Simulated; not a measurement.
## Nb2COS MXene monolayer in a perpendicular field

Aim: how the Nb2COS MXene monolayer screens a field along its normal, and what the field does to its bands. A positive field points along +c.

Calculated with an electronic-structure code; plane-wave DFT, PBE-D3(BJ), built-in PAW, in the first sound run; inputs show where later runs differ.

**1. The starting structure**

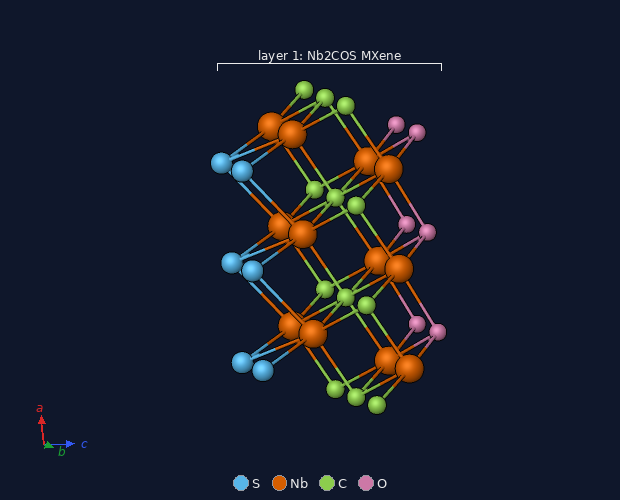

The starting structure, seen from the side, with the c axis across the page (sulfur blue, niobium orange, carbon green, oxygen pink). 3×2×1 cells are drawn. Some periodic images of atoms are drawn too.

The cell holds 5 atoms: 1 S, 2 Nb, 1 C and 1 O. Its edges and angles: a = 3.151 Å, b = 3.151 Å, c = 41.759 Å, α = 90.0°, β = 90.0°, γ = 120.0°. Vacuum lies along c.

**2. Relaxing the slab**

The starting cell is a guess, so the in-plane lattice and the atoms are relaxed first, with the slab cut off from its images along the normal.

Contents of input.yaml:

```yaml
crystal:
  lattice:
    - [3.150576, 0.0, 0.0]
    - [-1.575288, 2.7284788526, 0.0]
    - [0.0, 0.0, 41.758695257]
  atoms:
    - { symbol: S, position: [0.3333333333, 0.6666666667, 0.435837372] }
    - { symbol: Nb, position: [0.6666666667, 0.3333333333, 0.4778095303] }
    - { symbol: C, position: [0.0, 0.0, 0.5075789793] }
    - { symbol: Nb, position: [0.3333333333, 0.6666666667, 0.5373484284] }
    - { symbol: O, position: [0.6666666667, 0.3333333333, 0.564162628] }
  periodic: [true, true, false]
kpoints:
  mp_grid: { grid: [12, 12, 1] }
hamiltonian:
  xc: pbe
  dispersion: d3bj
scf:
  occupations: { method: fermi_dirac, width: 0.05 }
  convergence: { dr2_threshold: 1.0e-09 }
relax:
  f_tol: 0.004
  max_steps: 90
  cell: {}
output:
  write_potential: true
  write_density: true
  volumetric_format: npy
```

Run with:

```
$ dft run input.yaml --threads 4 --pin off --max-ram 6144MiB --backend cpu --events-out ev --progress --plain --runs-dir out
```

Numbers of over 12 decimals in the logs are rounded to 6 here.

What it wrote:

```text
Warning: relax.cell: scf.convergence.dr2_threshold = 1e-9 eV is looser than the 2.11963634445e-10 eV advised for a relaxation that steers and ends on the stress (1e-10 eV for each atom of the cell: 5, times the square of relax.cell.stress_2d_tol = 0.05 N/m over 15.4 Å (the atoms' height at the walk's start and 5 Å past either face), 3.255e-2 GPa, over a crystal's default 0.05). What an SCF threshold leaves in a stress goes as its square root, and in the free energy as the threshold itself, and one threshold admits the most on a small cell: [figures from the program's tests cut] Set scf.convergence.dr2_threshold to 2.11963634445e-10 eV or tighter. [rest of the remark cut]
Engine: dft, x86_64-unknown-linux-gnu
Pseudopotentials: kind: paw
Pseudopotential: S, paw, valence charge 6, recommended cutoff 420 eV (normal), S.paw
Pseudopotential: Nb, paw, valence charge 13, recommended cutoff 420 eV (normal), Nb.paw
Pseudopotential: C, paw, valence charge 4, recommended cutoff 420 eV (normal), C.paw
Pseudopotential: O, paw, valence charge 6, recommended cutoff 420 eV (normal), O.paw
Functional definition: PBE
  parameter kappa = 0.804
  parameter beta = 0.066725
  exchange = pbe_x(kappa = kappa, mu = beta*pi^2/3)
  correlation = pbe_c(beta = beta)
Crystal: 5 atoms, lattice volume = 358.969 Å³
Basis set: ecut = 420 eV, 6931 PW (Γ), exchange–correlation on 48×48×576 points (8 copies of the dense FFT grid, shifted against one another)
Bands: 26, of which v1, the nominal top of the filled ones, is band 21 counted from 1 (20 counted from 0)
Symmetry: 6 space group operations
Space group: P3m1 (ITA 156), of the structure as read, at distance tolerance 7.1e-5 Å
k-points: 19 of 144 (time reversal used)
Non-local potential: S, projectors of the file, l = 0: 2, l = 1: 2, l = 2: 2
Non-local potential: Nb, projectors of the file, l = 0: 3, l = 1: 2, l = 2: 2, l = 3: 1
Non-local potential: C, projectors of the file, l = 0: 2, l = 1: 2, l = 2: 1
Non-local potential: O, projectors of the file, l = 0: 2, l = 1: 2, l = 2: 1
PAW form: soft (Blöchl's): semilocal exchange-correlation on the pseudo side does not see the compensation charge
PAW one-centre angular grid: S, 110 points (default); XC on 64 Gauss nodes
PAW one-centre angular grid: Nb, 590 points (default); XC on 64 Gauss nodes
PAW one-centre angular grid: C, 110 points (default); XC on 64 Gauss nodes
PAW one-centre angular grid: O, 110 points (default); XC on 64 Gauss nodes
Initial density: superposition of atomic densities (neutral atoms: chi_scale 0, normalization atom), corrected by the library's trained network
Initial wavefunctions: pseudopotential atomic-orbital guess
Functional: x = pbe(κ = 0.804, μ = 0.219515), c = pbe(β = 0.066725)
SCF iter   1: F=—  HF=-10830.323504 eV  |F-HF|=—  |Δ(HF+E_count)|=         —  Δρ=2.89e-3  dr2=1.19e-1  ethr=1.77e-3  ⟨swp⟩=13.3  Hψ=3904  notcnv=0
preconditioner: auto → LDOS  [metal: Δε(μ)=0.053 eV  Ē_g=8.167 eV  σ=0.050 eV  W_gap=0.25  n_scr=24 (ndim 8)  ℏωp=10.0 eV  f_vac=0.790  D(μ)=2.01/eV (n_scr^D=12)  β→1.0]
SCF iter   2: F=—  HF=-10830.321524 eV  |F-HF|=—  |Δ(HF+E_count)|=   1.98e-3  Δρ=1.35e-3  dr2=6.52e-3  ethr=2.84e-4  ⟨swp⟩=3.6  Hψ=1106  notcnv=0  defer=1
SCF iter   3: F=—  HF=-10830.320586 eV  |F-HF|=—  |Δ(HF+E_count)|=   9.37e-4  Δρ=5.63e-4  dr2=1.32e-3  ethr=1.55e-5  ⟨swp⟩=4.1  Hψ=1380  notcnv=0  defer=1
SCF iter   4: F=—  HF=-10830.320407 eV  |F-HF|=—  |Δ(HF+E_count)|=   1.80e-4  Δρ=1.18e-4  dr2=1.25e-4  ethr=3.14e-6  ⟨swp⟩=2.7  Hψ=915  notcnv=0  defer=1
SCF iter   5: F=—  HF=-10830.320408 eV  |F-HF|=—  |Δ(HF+E_count)|=   1.90e-6  Δρ=2.28e-5  dr2=2.91e-6  ethr=2.99e-7  ⟨swp⟩=2.9  Hψ=959  notcnv=0  defer=1
SCF iter   6: F=—  HF=-10830.320392 eV  |F-HF|=—  |Δ(HF+E_count)|=   1.68e-5  Δρ=4.76e-6  dr2=2.15e-7  ethr=6.93e-9  ⟨swp⟩=3.6  Hψ=1163  notcnv=0  defer=1
SCF iter   7: F=—  HF=-10830.320392 eV  |F-HF|=—  |Δ(HF+E_count)|=   1.44e-7  Δρ=1.27e-6  dr2=5.73e-9  ethr=5.13e-10  ⟨swp⟩=3.8  Hψ=1155  notcnv=0  defer=1
SCF iter   8: F=-10830.320392 eV  HF=-10830.320392 eV  |F-HF|=1.24e-8  |Δ(HF+E_count)|=   3.14e-8  Δρ=3.61e-7  dr2=9.24e-10  ethr=2.38e-12  ⟨swp⟩=14.7  Hψ=4952  notcnv=0
SCF 1 converged in 8 iterations: F = -10830.320392 eV  dr2 = 9.24e-10
  greatest PAW one-centre occupation: 0.998 electrons in one spin orbital (limit 2), on the Nb atom at site 3 (counted from 0), in its partial waves of l = 0
relax step   1: F+E_penalty+E_count = -10830.32039181 eV  Δ(F+E_penalty+E_count) = +0.000e0 eV  max|allowed force component| = 9.302e-1 eV/Å  Δτ_max = 0.0000 Å  P = -0.523 N/m  Ω = 358.969 Å³  fix = [c, alpha, beta]  reactions: c -0.000 N/m  (8 SCF iters, accepted)
Crystal: 5 atoms, lattice volume = 372.195 Å³
Basis set: ecut = 420 eV, 7399 PW (Γ), exchange–correlation on 48×48×576 points (8 copies of the dense FFT grid, shifted against one another)
Initial density: handed on by an earlier stage of this run
Initial wavefunctions: those handed on with the density
iter 1 solved again at ethr=4.64e-4 eV; its pass at ethr=3.10e-3 eV (dr2=1.95e-1 eV) is discarded
SCF iter   1: F=—  HF=-10830.359010 eV  |F-HF|=—  |Δ(HF+E_count)|=         —  Δρ=6.85e-3  dr2=1.98e-1  ethr=4.64e-4  ⟨swp⟩=2.3  Hψ=4905  notcnv=0
preconditioner: auto → LDOS  [metal: Δε(μ)=0.035 eV  Ē_g=8.236 eV  σ=0.050 eV  W_gap=0.17  n_scr=24 (ndim 8)  ℏωp=9.8 eV  f_vac=0.801  D(μ)=2.34/eV (n_scr^D=14)  β→1.0]
SCF iter   2: F=—  HF=-10830.324538 eV  |F-HF|=—  |Δ(HF+E_count)|=   3.45e-2  Δρ=3.35e-3  dr2=6.08e-2  ethr=4.64e-4  ⟨swp⟩=4.1  Hψ=1294  notcnv=0
SCF iter   3: F=—  HF=-10830.310591 eV  |F-HF|=—  |Δ(HF+E_count)|=   1.39e-2  Δρ=5.95e-4  dr2=3.11e-3  ethr=1.45e-4  ⟨swp⟩=3.1  Hψ=1110  notcnv=0
SCF iter   4: F=—  HF=-10830.310399 eV  |F-HF|=—  |Δ(HF+E_count)|=   1.93e-4  Δρ=2.01e-4  dr2=1.46e-4  ethr=7.42e-6  ⟨swp⟩=3.3  Hψ=1093  notcnv=0
SCF iter   5: F=—  HF=-10830.310381 eV  |F-HF|=—  |Δ(HF+E_count)|=   1.74e-5  Δρ=4.87e-5  dr2=2.01e-5  ethr=3.48e-7  ⟨swp⟩=3.2  Hψ=1116  notcnv=0
SCF iter   6: F=—  HF=-10830.310413 eV  |F-HF|=—  |Δ(HF+E_count)|=   3.17e-5  Δρ=1.88e-5  dr2=3.36e-6  ethr=4.79e-8  ⟨swp⟩=3.7  Hψ=1048  notcnv=0
SCF iter   7: F=—  HF=-10830.310413 eV  |F-HF|=—  |Δ(HF+E_count)|=   1.47e-7  Δρ=6.02e-6  dr2=4.80e-7  ethr=7.99e-9  ⟨swp⟩=3.5  Hψ=1054  notcnv=0
SCF iter   8: F=—  HF=-10830.310413 eV  |F-HF|=—  |Δ(HF+E_count)|=   1.42e-7  Δρ=1.75e-6  dr2=3.29e-8  ethr=1.14e-9  ⟨swp⟩=3.7  Hψ=1102  notcnv=0
SCF iter   9: F=—  HF=-10830.310413 eV  |F-HF|=—  |Δ(HF+E_count)|=   5.09e-9  Δρ=5.58e-7  dr2=2.17e-9  ethr=7.84e-11  ⟨swp⟩=3.6  Hψ=1175  notcnv=0
[...]
SCF iter   2: F=—  HF=-10830.345902 eV  |F-HF|=—  |Δ(HF+E_count)|=   1.17e-2  Δρ=2.17e-3  dr2=2.80e-2  ethr=3.51e-4  ⟨swp⟩=3.8  Hψ=1130  notcnv=0
SCF iter   3: F=—  HF=-10830.341448 eV  |F-HF|=—  |Δ(HF+E_count)|=   4.45e-3  Δρ=1.00e-3  dr2=6.03e-3  ethr=6.66e-5  ⟨swp⟩=2.8  Hψ=1130  notcnv=0
SCF iter   4: F=—  HF=-10830.340203 eV  |F-HF|=—  |Δ(HF+E_count)|=   1.24e-3  Δρ=2.96e-4  dr2=6.08e-4  ethr=1.43e-5  ⟨swp⟩=3.9  Hψ=1212  notcnv=0
SCF iter   5: F=—  HF=-10830.340120 eV  |F-HF|=—  |Δ(HF+E_count)|=   8.31e-5  Δρ=8.96e-5  dr2=1.07e-4  ethr=1.45e-6  ⟨swp⟩=3.4  Hψ=1128  notcnv=0
SCF iter   6: F=—  HF=-10830.340105 eV  |F-HF|=—  |Δ(HF+E_count)|=   1.48e-5  Δρ=2.38e-5  dr2=4.58e-6  ethr=2.55e-7  ⟨swp⟩=3.3  Hψ=905  notcnv=0
SCF iter   7: F=—  HF=-10830.340115 eV  |F-HF|=—  |Δ(HF+E_count)|=   9.71e-6  Δρ=4.60e-6  dr2=9.55e-8  ethr=1.09e-8  ⟨swp⟩=3.5  Hψ=1194  notcnv=0
SCF iter   8: F=—  HF=-10830.340114 eV  |F-HF|=—  |Δ(HF+E_count)|=   4.29e-7  Δρ=1.11e-6  dr2=6.65e-9  ethr=2.27e-10  ⟨swp⟩=4.1  Hψ=1282  notcnv=0
SCF iter   9: F=-10830.340114 eV  HF=-10830.340114 eV  |F-HF|=1.16e-8  |Δ(HF+E_count)|=   5.20e-8  Δρ=3.05e-7  dr2=2.49e-10  ethr=2.38e-12  ⟨swp⟩=13.5  Hψ=4754  notcnv=0
SCF 3 converged in 9 iterations: F = -10830.340114 eV  dr2 = 2.49e-10
relax step   3: F+E_penalty+E_count = -10830.34011435 eV  Δ(F+E_penalty+E_count) = -1.972e-2 eV  max|allowed force component| = 1.355e0 eV/Å  Δτ_max = 0.0964 Å  P = +2.510 N/m  Ω = 360.664 Å³  energy of the carried Pulay correction = -5.257e-4 eV  fix = [c, alpha, beta]  reactions: c +0.000 N/m  (9 SCF iters, accepted)
[...]
relax step   4: F+E_penalty+E_count = -10830.39332994 eV  Δ(F+E_penalty+E_count) = -5.322e-2 eV  max|allowed force component| = 8.003e-2 eV/Å  Δτ_max = 0.0371 Å  P = -0.271 N/m  Ω = 364.498 Å³  energy of the carried Pulay correction = -1.706e-3 eV  fix = [c, alpha, beta]  reactions: c -0.000 N/m  (9 SCF iters, accepted)
[...]
relax step   5: F+E_penalty+E_count = -10830.39374057 eV  Δ(F+E_penalty+E_count) = -4.106e-4 eV  max|allowed force component| = 2.489e-2 eV/Å  Δτ_max = 0.0046 Å  P = +0.118 N/m  Ω = 363.960 Å³  energy of the carried Pulay correction = -1.541e-3 eV  fix = [c, alpha, beta]  reactions: c +0.000 N/m  (8 SCF iters, accepted)
[...]
relax step   6: F+E_penalty+E_count = -10830.39372711 eV  Δ(F+E_penalty+E_count) = +1.346e-5 eV  max|allowed force component| = 1.063e-3 eV/Å  Δτ_max = 0.0016 Å  P = +0.004 N/m  Ω = 364.202 Å³  energy of the carried Pulay correction = -1.615e-3 eV  fix = [c, alpha, beta]  reactions: c +0.000 N/m  (7 SCF iters, accepted)
Initial wavefunctions: pseudopotential atomic-orbital guess (no wavefunctions were taken with the density)
iter 1 solved again at ethr=2.30e-7 eV; its pass at ethr=3.10e-3 eV (dr2=9.64e-5 eV) is discarded
SCF iter   1: F=—  HF=-10830.395097 eV  |F-HF|=—  |Δ(HF+E_count)|=         —  Δρ=4.61e-5  dr2=8.67e-7  ethr=2.30e-7  ⟨swp⟩=6.7  Hψ=6511  notcnv=0
preconditioner: auto → LDOS  [metal: Δε(μ)=0.051 eV  Ē_g=8.243 eV  σ=0.050 eV  W_gap=0.25  n_scr=24 (ndim 8)  ℏωp=9.9 eV  f_vac=0.795  D(μ)=2.27/eV (n_scr^D=14)  β→1.0]
SCF iter   2: F=—  HF=-10830.395520 eV  |F-HF|=—  |Δ(HF+E_count)|=   4.23e-4  Δρ=1.41e-5  dr2=5.05e-7  ethr=2.06e-9  ⟨swp⟩=4.3  Hψ=1437  notcnv=0
SCF iter   3: F=—  HF=-10830.395517 eV  |F-HF|=—  |Δ(HF+E_count)|=   3.47e-6  Δρ=2.09e-6  dr2=2.50e-8  ethr=1.20e-9  ⟨swp⟩=2.9  Hψ=877  notcnv=0
SCF iter   4: F=—  HF=-10830.395520 eV  |F-HF|=—  |Δ(HF+E_count)|=   3.29e-6  Δρ=6.21e-7  dr2=1.49e-9  ethr=5.96e-11  ⟨swp⟩=3.6  Hψ=1137  notcnv=0
SCF iter   5: F=-10830.395520 eV  HF=-10830.395520 eV  |F-HF|=3.17e-8  |Δ(HF+E_count)|=   1.32e-7  Δρ=1.47e-7  dr2=2.17e-10  ethr=2.38e-12  ⟨swp⟩=17.2  Hψ=5008  notcnv=0
SCF 7 converged in 5 iterations: F = -10830.395520 eV  dr2 = 2.17e-10
relax step   7: F+E_penalty+E_count = -10830.39552001 eV  Δ(F+E_penalty+E_count) = -1.793e-3 eV  max|allowed force component| = 9.549e-4 eV/Å  Δτ_max = 0.0000 Å  P = +0.040 N/m  Ω = 364.202 Å³  fix = [c, alpha, beta]  reactions: c +0.000 N/m  stress off target by 3.96e-2 N/m on what of the cell is left free  SCF on the basis re-selected at this cell (its energy is not comparable with the rows above)  (5 SCF iters)
basis re-selected at this cell: Δ(F+E_penalty+E_count) = -1.793e-3 eV, ΔP = +0.036 N/m vs the last step (what re-selecting the basis moved, of the pressure what is left beyond the Pulay correction that the steps carried, after the strain that the cell walked since its last selection, with what the two solves' SCF thresholds leave and, on support functions, any second-order correction that the steps lacked; it is no m [...]
WARN: The output density's exchange-correlation potential varies sharply where the density is thin. Do not read a vacuum level from v_tot or v_xc, or from such a field of the output density. On a cell that repeats whose density bears no net charge and no dipole along the vacuum's axis use v_es (v_loc + v_h of the components); under efield.dipole_correction with no amplitude use v_es + v_field, which holds any externa [...]
SCF converged after 5 iterations
Free energy (F): -10830.395520 eV
Harris-Foulkes:  -10830.395520 eV  (|F-HF|=3.17e-8)
Internal energy: -10830.378304 eV  (E = F + TS)
E sigma→0 (E₀):  -10830.386912 eV
Entropy (-TS):   -0.017216 eV (-3.443 meV/atom)
Fermi energy:    -5.538693 eV
--- Per-component energies (eV) ---
  E_band       = -1004.571867
  E_kinetic    = 1161.646644
  E_local      = -155954.303444  (includes V_loc(G=0)·N_el)
  E_nonlocal   = 337.464549
  E_hartree    = 77189.995448
  E_xc         = -572.489385
  E_vxc        = -670.309751  (∫ρ·V_xc dr)
  E_paw        = -7001.883085  (= ΣΔE_a)
  E_vpaw       = -259.063496  (= ΣTr[D̂ρ^β])
  E_aug_tail   = 0.002449  (compensation charges beyond the density's cutoff)
  E_ewald      = 74010.779466
  E_disp       = -1.590945  (pairwise vdW)
  E_smearing   = -0.017216  (= −TS)
  E_closure    = 0.000000  (closes the sum)
  Σ components = -10830.395520   (vs F -10830.395520, Δ=0.00e0)
--- Forces (eV/Å), atoms counted from 1 ---
  atom   1  S      0.00000000     0.00000000    -0.00063467
  atom   2  Nb     0.00000000    -0.00000000    -0.00036931
  atom   3  C      0.00000000     0.00000000     0.00095451
  atom   4  Nb    -0.00000000    -0.00000000    -0.00054058
  atom   5  O      0.00000000    -0.00000000     0.00058818
  max |Σ_I F_I| component: 1.87e-6 eV/Å
--- 2D stress c σ (N/m, compression-positive) ---
        0.039620      -0.000000      -0.000000
       -0.000000       0.039620      -0.000000
       -0.000000      -0.000000       0.000000
  P = ½ c Tr σ = 0.0396 N/m
--- Band table (eV; the first three rows and the last of 19) ---
  k-point 0: bands = [... 17 lower, -7.8453, -6.3035, -6.3035, -5.9584, -5.9584, -5.7125, -4.2584, -4.2584, ... 1 higher]
  k-point 1: bands = [... 17 lower, -7.7676, -6.9979, -6.7438, -6.0968, -5.5088, -5.2298, -4.2349, -4.1382, ... 1 higher]
  k-point 2: bands = [... 17 lower, -8.4981, -7.3973, -7.0874, -6.5379, -5.1561, -4.7201, -4.1883, -3.6713, ... 1 higher]
  k-point 18: bands = [... 17 lower, -9.5494, -9.1009, -8.8811, -5.0246, -4.8024, -4.1294, -3.4691, -3.0223, ... 1 higher]
  the weakly bound empty levels are not read free of the cell's end (no_gap_told)
--- Relaxed structure (6 steps of the walk, 5 accepted, 1 SCFs on fresh bases) ---
  F+E_penalty+E_count = -10830.39552001 eV   max|allowed force component| = 9.549e-4 eV/Å   (the final SCF, on the basis selected at the relaxed cell)
  cell:  # Å, volume = 364.2016 Å³
    - [3.173454, 0, 0]
    - [-1.586727, 2.748292, 0]
    - [0, 0, 41.758695257]
  atoms:
    - { symbol: S, position: [0.333333, 0.666667, 0.438107] }
    - { symbol: Nb, position: [0.666667, 0.333333, 0.478031] }
    - { symbol: C, position: [-1.8765483641594101e-19, 0, 0.507502] }
    - { symbol: Nb, position: [0.333333, 0.666667, 0.536990] }
    - { symbol: O, position: [0.666667, 0.333333, 0.562107] }
```

Elapsed: 26 s, on 4 threads of Intel Xeon Platinum 8488C (Sapphire Rapids), shared host; peak memory 0.79 GiB; 97 s of CPU time.

The steps of the relaxation:

```
step  energy less that of the first step (eV)  largest force component (eV/Å)  volume (Å³)
   1                                   0.0000                          0.9302       358.97
   2                                   0.0100                          0.6459       372.20
   3                                  -0.0197                          1.3551       360.66
   4                                  -0.0729                          0.0800       364.50
   5                                  -0.0733                          0.0249       363.96
   6                                  -0.0733                          0.0011       364.20
  7*                                  -0.0751                          0.0010       364.20
```

Relaxation steps marked * repeat the geometry before them on a plane-wave basis chosen anew for their cell, so energy and pressure can jump there. Relaxation step 2 was tried and not accepted.

The run keeps the 6 symmetry operations that it works with, so distortions that break them were not tested.

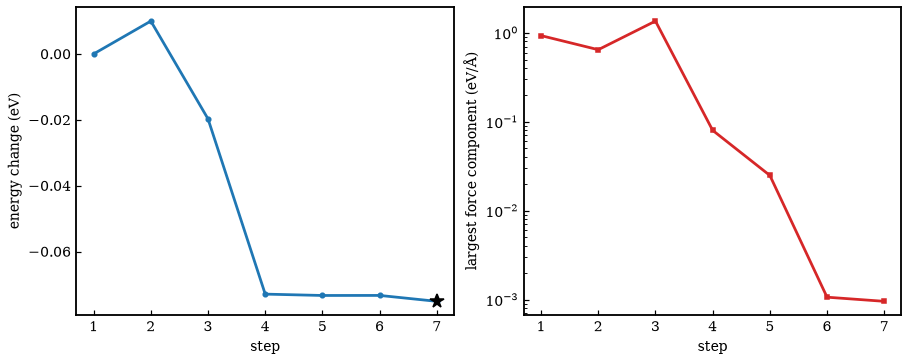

Energy and largest force along the relaxation. Stars mark steps on a basis chosen anew.

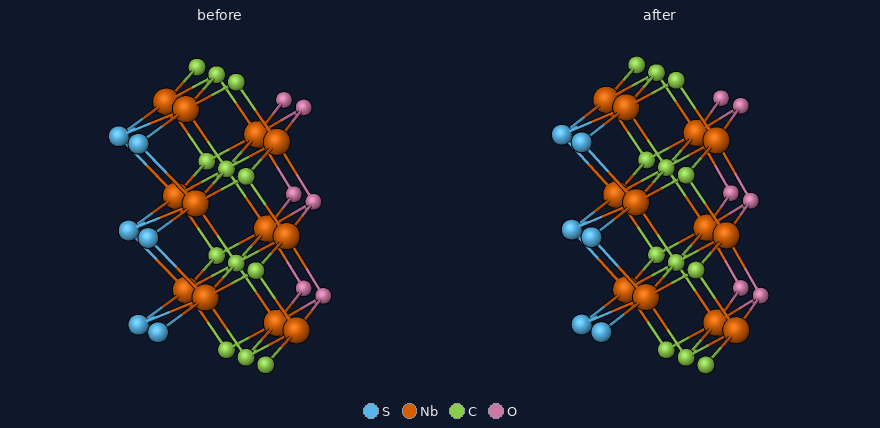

The structure before and after the relaxation, drawn at the same scale.

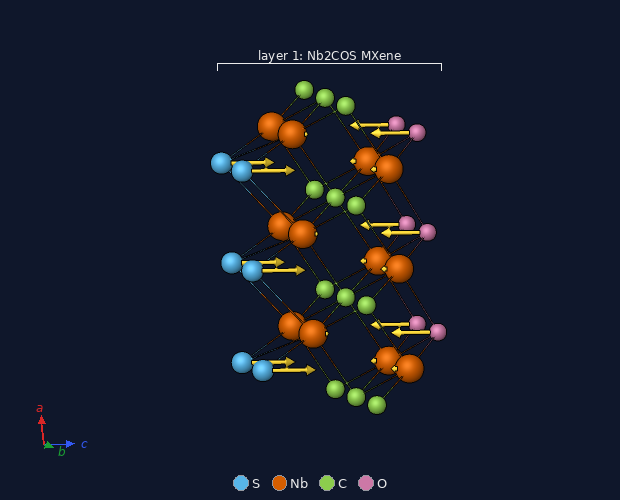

Displacements in the relaxation, exaggerated, measured against the changing cell; the longest in the cell stands for 0.09 Å. 3×2×1 cells are drawn. Some periodic images of atoms are drawn too.

```
cell as run  before  after  change
      a (Å)   3.151  3.173  +0.7 %
      b (Å)   3.151  3.173  +0.7 %
```

The atoms that moved most (Å, along periodic axes as changes of fractional coordinates times the final cell, across vacuum about the mean position):

```
atom     dx     dy      dz  length
  S1  0.000  0.000   0.095   0.095
  O5  0.000  0.000  -0.086   0.086
 Nb4  0.000  0.000  -0.015   0.015
 Nb2  0.000  0.000   0.009   0.009
```

Final coordinates:

```xyz
5
Lattice="3.1735 0.0000 0.0000 -1.5867 2.7483 0.0000 0.0000 0.0000 41.7587" Properties=species:S:1:pos:R:3
S     0.0000    1.8322   18.2948
Nb    1.5867    0.9161   19.9620
C     0.0000    0.0000   21.1926
Nb    0.0000    1.8322   22.4240
O     1.5867    0.9161   23.4728
```

Numbers from this step:

| Quantity | Value |
| --- | --- |
| energy at zero smearing | -10830.3869 eV |

The lattice constant a goes from 3.151 to 3.173 Å.

[end of part 1 of 4]

[Logs are printed without paths, hosts, clocks, repeated set-up lines and the standing remarks that a program may print on its own settings, such as how far it seeks lower states.]

[Hosts, paths, dates, database ids (printed as entryN), source tags and the programs' standing remarks are cut or masked in the printed files.]

[Maps of the electrostatic potential energy from the program leave out the sawtooth potential of an applied field or a dipole correction, so their vacuum need not be flat; planar profiles and work functions include it.]
